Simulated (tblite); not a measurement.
## Run report: C₃H₁₄AlBN₂, geometry relaxation (part 1 of 3)

C₃H₁₄AlBN₂, computed with GFN2-xTB geometry optimisation, gas phase (tblite 0.8.0).

It belongs to a series of runs on one base structure; here: BH inserted into a C-N bond.

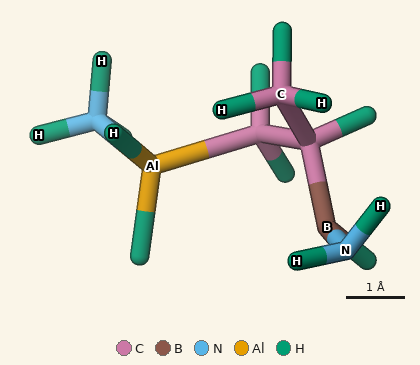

The structure as given in the input (stick view, seen at a tilt). Sticks mark near contacts.

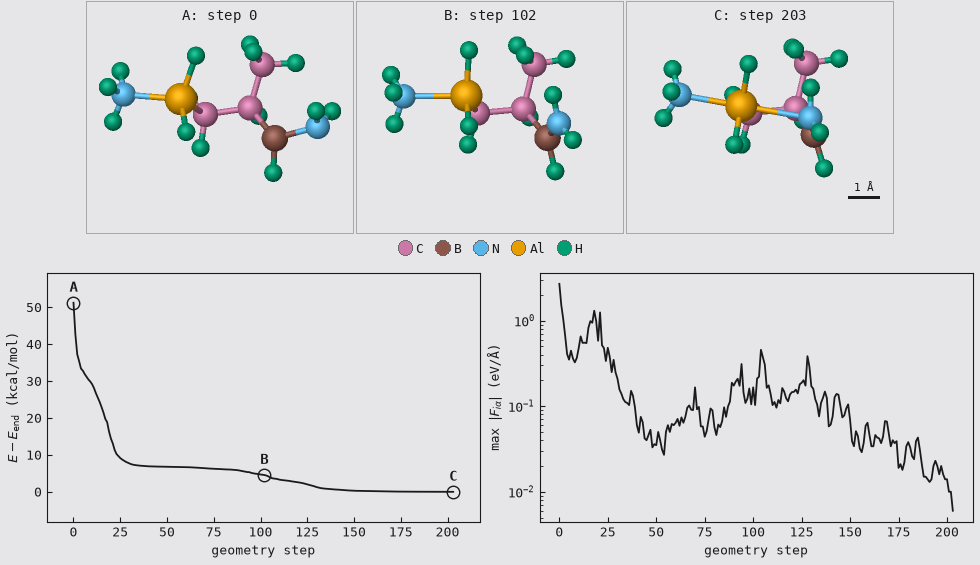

Frames of the relaxation (ball-and-stick view, seen at a tilt) above the curves, on which the letters mark them (steps are counted from 0).

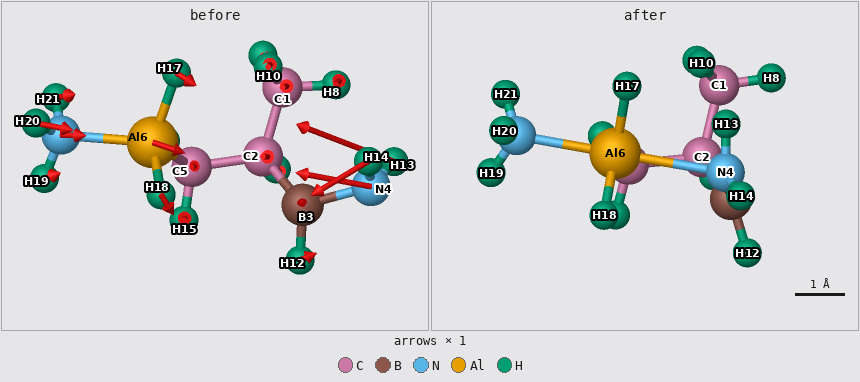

Before (left) and after (right) the relaxation, at one scale (ball-and-stick view, seen at a tilt). The red arrows give the displacements, at true length. The atom that moves furthest after the best rigid fit is H13 (2.66 Å). Largest moves by element: H 2.66 Å, N 1.71 Å, Al 0.71 Å, C 0.62 Å, B 0.21 Å. Distances before and after: N4–Al6 4.637 → 2.318 Å, Al6–N7 1.933 → 2.076 Å, B3–N4 1.551 → 1.408 Å, C2–C5 1.492 → 1.558 Å. Among the angles that change: N7–Al6–H17 107.0° → 90.5°, Al6–C5–H16 107.9° → 122.4°, B3–C2–C5 113.3° → 100.0°. After 203 geometry steps the energy has fallen by 51.2 kcal/mol. The largest force component goes from 2.7 to 0.006 eV/Å. (Atoms are counted from 1 in the order of the input.)

The input and output of the run follow.

The input
```
{"job": {"kind": "relax", "xc": "GFN2-xTB", "basis": "xTB"}, "charge": 0, "multiplicity": 1}
C     -1.245800    -0.054800     1.500500
C     -0.931900    -0.766200     0.220100
B     -1.731600    -0.230600    -1.016800
N     -3.078800     0.512400    -0.822900
C      0.530100    -0.908500    -0.039300
Al     1.508000     0.802800    -0.211000
N      3.375300     0.356700     0.017200
H     -2.354700    -0.029900     1.611100
H     -0.873100    -0.586100     2.400400
H     -0.847400     0.984600     1.527900
H     -1.312600    -1.825600     0.375800
H     -1.767700    -0.984400    -1.953200
H     -3.589600     0.018100    -0.048300
H     -2.923900     1.507800    -0.654300
H      0.623600    -1.404700    -1.040000
H      1.034300    -1.512100     0.744700
H      1.133300     1.853700     0.943300
H      1.370000     1.484800    -1.634200
H      3.638000    -0.372200    -0.682300
H      3.976000     1.195500    -0.075400
H      3.459800    -0.024400     0.991100
```

The first line tells a small driver script what to run in tblite; the rest is the geometry in Å.

Launch command:
```bash
OMP_NUM_THREADS=1 python <driver script> task.json out
```

Output
```
step      E/eV     max force
  0    -589.16217    2.825
  1    -589.53416    1.826
  2    -589.76826    1.164
  3    -589.84838    0.821
  4    -589.93548    0.507
  5    -589.96022    0.421
  6    -590.00051    0.580
  7    -590.03372    0.481
  8    -590.06477    0.406
  9    -590.08909    0.389
 10    -590.12088    0.631
 11    -590.16759    0.865
 12    -590.22620    0.750
 13    -590.27746    0.675
 14    -590.32860    0.686
 15    -590.38793    0.871
 16    -590.45121    1.036
 17    -590.52675    1.097
 18    -590.56614    1.366
 19    -590.67608    1.041
 20    -590.75809    0.717
 21    -590.81517    1.664
 22    -590.89192    0.600
 23    -590.94000    0.497
 24    -590.96268    0.373
 25    -590.98707    0.593
 26    -591.00431    0.440
 27    -591.01829    0.307
 28    -591.03138    0.440
 29    -591.04154    0.326
 30    -591.05145    0.251
 31    -591.06019    0.235
 32    -591.06581    0.206
 33    -591.06952    0.191
 34    -591.07279    0.183
 35    -591.07536    0.153
 36    -591.07728    0.142
 37    -591.07914    0.210
 38    -591.08112    0.175
 39    -591.08281    0.129
 40    -591.08395    0.075
 41    -591.08486    0.057
 42    -591.08564    0.076
 43    -591.08627    0.068
 44    -591.08674    0.050
 45    -591.08715    0.045
 46    -591.08755    0.050
 47    -591.08793    0.058
 48    -591.08827    0.044
 49    -591.08859    0.041
 50    -591.08894    0.043
 51    -591.08933    0.053
 52    -591.08968    0.045
 53    -591.08996    0.036
 54    -591.09023    0.031
 55    -591.09055    0.055
 56    -591.09096    0.064
 57    -591.09149    0.054
 58    -591.09211    0.063
 59    -591.09280    0.061
 60    -591.09352    0.069
 61    -591.09430    0.078
 62    -591.09517    0.069
 63    -591.09617    0.089
 64    -591.09729    0.088
 65    -591.09854    0.088
 66    -591.09990    0.112
 67    -591.10143    0.114
 68    -591.10318    0.120
 69    -591.10507    0.127
 70    -591.10555    0.200
 71    -591.10808    0.118
 72    -591.10930    0.121
 73    -591.11081    0.074
 74    -591.11181    0.080
 75    -591.11274    0.046
 76    -591.11350    0.053
 77    -591.11442    0.074
 78    -591.11558    0.112
 79    -591.11739    0.117
 80    -591.11917    0.063
 81    -591.12013    0.063
 82    -591.12067    0.072
 83    -591.12145    0.073
 84    -591.12249    0.070
 85    -591.12399    0.101
 86    -591.12551    0.106
 87    -591.12787    0.102
 88    -591.13040    0.177
 89    -591.13451    0.189
 90    -591.13884    0.236
 91    -591.14372    0.267
 92    -591.14671    0.264
 93    -591.15194    0.179
 94    -591.15244    0.404
 95    -591.16128    0.179
 96    -591.16575    0.130
 97    -591.17016    0.146
 98    -591.17232    0.206
 99    -591.17704    0.128
100    -591.17992    0.208
101    -591.18264    0.117
102    -591.18603    0.249
103    -591.19168    0.275
104    -591.20036    0.501
105    -591.21284    0.433
106    -591.22298    0.375
107    -591.22756    0.204
108    -591.22992    0.219
109    -591.23420    0.193
110    -591.23997    0.106
111    -591.24419    0.133
112    -591.24652    0.119
113    -591.24859    0.119
114    -591.25110    0.125
115    -591.25459    0.200
116    -591.25854    0.197
117    -591.26210    0.149
118    -591.26504    0.133
119    -591.26776    0.145
120    -591.27099    0.204
121    -591.27513    0.179
122    -591.27973    0.191
123    -591.28438    0.147
124    -591.29052    0.221
125    -591.29678    0.249
126    -591.30354    0.211
127    -591.30888    0.207
128    -591.31526    0.401
129    -591.32048    0.314
130    -591.32893    0.235
131    -591.33339    0.170
132    -591.33952    0.164
133    -591.34287    0.119
134    -591.34551    0.093
135    -591.34747    0.118
136    -591.34980    0.163
137    -591.35238    0.164
138    -591.35454    0.125
139    -591.35586    0.080
140    -591.35671    0.063
141    -591.35767    0.091
142    -591.35913    0.127
143    -591.36105    0.146
144    -591.36305    0.141
145    -591.36478    0.110
146    -591.36624    0.094
147    -591.36760    0.090
148    -591.36887    0.097
149    -591.37009    0.109
150    -591.37116    0.076
151    -591.37194    0.051
152    -591.37241    0.041
153    -591.37275    0.054
154    -591.37306    0.046
155    -591.37338    0.035
156    -591.37370    0.037
157    -591.37405    0.049
158    -591.37452    0.070
159    -591.37514    0.070
160    -591.37580    0.046
161    -591.37627    0.034
162    -591.37653    0.035
163    -591.37673    0.046
164    -591.37704    0.048
165    -591.37747    0.044
166    -591.37795    0.038
167    -591.37842    0.045
168    -591.37889    0.071
169    -591.37942    0.076
170    -591.37992    0.062
171    -591.38039    0.037
172    -591.38077    0.040
173    -591.38110    0.037
174    -591.38136    0.047
175    -591.38156    0.025
176    -591.38168    0.023
177    -591.38177    0.023
178    -591.38186    0.027
179    -591.38196    0.039
180    -591.38209    0.040
181    -591.38225    0.035
182    -591.38241    0.026
183    -591.38256    0.025
184    -591.38270    0.039
185    -591.38283    0.043
186    -591.38294    0.032
187    -591.38304    0.023
188    -591.38313    0.017
189    -591.38321    0.021
190    -591.38328    0.020
191    -591.38334    0.017
192    -591.38340    0.018
193    -591.38348    0.024
194    -591.38356    0.029
195    -591.38365    0.026
196    -591.38372    0.017
197    -591.38378    0.020
198    -591.38384    0.016
199    -591.38388    0.017
200    -591.38392    0.014
201    -591.38395    0.013
202    -591.38397    0.011
203    -591.38399    0.009
```

Trajectory as extended XYZ (Å, eV, eV/Å), 23 of the 204 frames kept, from step=0 to step=203
```
21
Properties=species:S:1:pos:R:3:forces:R:3 step=0 energy=-589.16217
C    -1.2458   -0.0548    1.5005   -0.5870   0.6250   1.4250
C    -0.9319   -0.7662    0.2201   -0.6570  -0.9180   0.2910
B    -1.7316   -0.2306   -1.0168   -2.6890  -0.8580  -0.1240
N    -3.0788    0.5124   -0.8229    1.3070  -0.9710   0.0260
C     0.5301   -0.9085   -0.0393    1.7480   0.2110  -0.6230
Al    1.5080    0.8028   -0.2110   -1.8800   1.2270  -0.0850
N     3.3753    0.3567    0.0172    0.9240  -0.4080   0.3900
H    -2.3547   -0.0299    1.6111    0.6770   0.2420   0.1180
H    -0.8731   -0.5861    2.4004    0.0310   0.2520  -0.5100
H    -0.8474    0.9846    1.5279   -0.2980  -0.7560  -0.1270
H    -1.3126   -1.8256    0.3758   -0.1070   0.6310  -0.3170
H    -1.7677   -0.9844   -1.9532    0.4570   0.8340  -0.0350
H    -3.5896    0.0181   -0.0483    0.7290   1.2110  -0.7890
H    -2.9239    1.5078   -0.6543   -0.3750  -0.5540   0.3680
H     0.6236   -1.4047   -1.0400    0.1650  -0.2810   0.6450
H     1.0343   -1.5121    0.7447   -0.3410  -0.5010  -0.2850
H     1.1333    1.8537    0.9433    0.6040  -0.0960  -0.1340
H     1.3700    1.4848   -1.6342    0.3690  -0.1420   0.0490
H     3.6380   -0.3722   -0.6823    0.0170   0.6380   0.6890
H     3.9760    1.1955   -0.0754   -0.2280  -0.6930   0.0340
H     3.4598   -0.0244    0.9911    0.1340   0.3050  -1.0050
21
Properties=species:S:1:pos:R:3:forces:R:3 step=9 energy=-590.08909
C    -1.2700   -0.0729    1.5415   -0.0080  -0.1340  -0.1360
C    -1.0139   -0.8612    0.2407    0.0520  -0.0030  -0.0350
B    -1.8756   -0.3651   -1.0178   -0.0330  -0.2000   0.2370
N    -3.0734    0.4561   -0.8460    0.1270  -0.0660   0.0800
C     0.5149   -0.9213   -0.0458    0.0140   0.1280  -0.0040
Al    1.3318    0.9150   -0.2198    0.0990   0.1340   0.0850
N     3.3521    0.3765    0.0212    0.0860  -0.0270   0.0030
H    -2.3390    0.0257    1.7276   -0.0290  -0.0400   0.0580
H    -0.8283   -0.5738    2.4030    0.0450  -0.0170  -0.0670
H    -0.8471    0.9369    1.4901    0.0440  -0.1740  -0.1830
H    -1.3440   -1.9007    0.4059   -0.0970  -0.0080   0.1090
H    -1.6563   -0.8424   -2.0793    0.0690   0.3660   0.1110
H    -3.6014    0.1542   -0.0296    0.1280   0.0920   0.0490
H    -2.8845    1.4388   -0.6865   -0.0440  -0.0880  -0.3120
H     0.6784   -1.4765   -0.9855   -0.1740   0.0640  -0.0750
H     0.9825   -1.5864    0.7050   -0.0940   0.1300   0.1210
H     1.2739    1.9715    0.9866    0.0840  -0.1680  -0.3060
H     1.4495    1.5301   -1.6890   -0.0150  -0.0920   0.2990
H     3.6535   -0.3315   -0.6411   -0.0970  -0.0780  -0.1610
H     3.9931    1.1576   -0.0743   -0.0570   0.1810  -0.0270
H     3.4950   -0.0134    0.9475   -0.0990   0.0000   0.1540
21
Properties=species:S:1:pos:R:3:forces:R:3 step=18 energy=-590.56614
C    -1.2641   -0.1421    1.5542   -0.2150  -0.3040  -0.3260
C    -1.0762   -0.9854    0.2988    0.1330  -0.2420  -0.2940
B    -1.8672   -0.3816   -0.9409   -0.1690   0.3450   0.7900
N    -2.9903    0.4130   -0.7513    0.1860  -0.1000   0.2240
C     0.4213   -0.9294   -0.0238    0.2730  -0.0110  -0.0310
Al    1.2809    0.8342   -0.2020    0.3080   1.3050   0.1330
N     3.2733    0.3902    0.0222    0.7070  -0.3440   0.0450
H    -2.3227   -0.0369    1.7659   -0.0430   0.0100   0.4470
H    -0.7403   -0.6319    2.3768   -0.1180   0.4200   0.0810
H    -0.8486    0.8419    1.3107    0.0570  -0.0540   0.4110
H    -1.3301   -2.0278    0.4996   -0.2370  -0.2140   0.1680
H    -1.4787   -0.4268   -1.9981    0.6490  -0.1000  -1.1980
H    -3.4513    0.3769    0.1304   -0.2810   0.2600   0.5700
H    -3.0925    1.3012   -1.1865   -0.4390   0.1090  -0.6090
H     0.5983   -1.4480   -0.9651    0.0710  -0.4140  -0.2900
H     0.9735   -1.4977    0.7398    0.0190  -0.3050   0.1300
H     1.3979    1.9845    0.9203   -0.1800  -0.3400  -0.0670
H     1.4845    1.5127   -1.6002   -0.0880  -0.1670  -0.1290
H     3.6133   -0.3010   -0.6368   -0.1760  -0.2350  -0.3590
H     3.9128    1.1714   -0.0913   -0.2410   0.3850  -0.0370
H     3.4974   -0.0005    0.9315   -0.2150  -0.0050   0.3390
21
Properties=species:S:1:pos:R:3:forces:R:3 step=28 energy=-591.03138
C    -1.2680   -0.1731    1.5727    0.0680   0.0090  -0.0230
C    -1.0312   -0.9619    0.2827    0.1030  -0.0240   0.0350
B    -1.8066   -0.2710   -0.9309    0.2150   0.0350  -0.0750
N    -2.9104    0.5215   -0.6976   -0.3480   0.1170  -0.2430
C     0.4848   -0.9522   -0.0352   -0.0110  -0.0260   0.0580
Al    1.3110    0.8643   -0.2123   -0.1100   0.1360   0.0610
N     3.3013    0.3474    0.0242   -0.0820   0.0240  -0.0110
H    -2.3249   -0.1214    1.8333    0.0390  -0.0230   0.0300
H    -0.7372   -0.5937    2.4250    0.0730  -0.0890  -0.0430
H    -0.8858    0.8334    1.3952   -0.0440   0.1050   0.1400
H    -1.3452   -2.0026    0.4598   -0.0860   0.0310  -0.1010
H    -1.3701   -0.3318   -2.0248   -0.1480  -0.0170   0.0630
H    -3.3657    0.5981    0.1976    0.0910   0.0520   0.0070
H    -3.3920    1.0649   -1.4028    0.1480  -0.1860   0.0850
H     0.6357   -1.5247   -0.9669   -0.0330   0.0050   0.0420
H     1.0084   -1.5471    0.7359   -0.0570  -0.0830   0.0740
H     1.3218    1.9261    0.9685    0.0110  -0.0720  -0.1220
H     1.4489    1.4803   -1.6520    0.0280   0.0130   0.0470
H     3.5992   -0.3342   -0.6675    0.0560   0.0140   0.0160
H     3.8255    1.2066   -0.1060    0.0560  -0.0150  -0.0180
H     3.4916   -0.0119    0.9553    0.0310  -0.0060  -0.0240
```

The GFN2-xTB geometry optimisation behind this (21 atoms in its input) took 1.3 s of wall time on one thread of Arm Neoverse V2, with a peak memory of 0.18 GiB. The host was shared with other jobs.
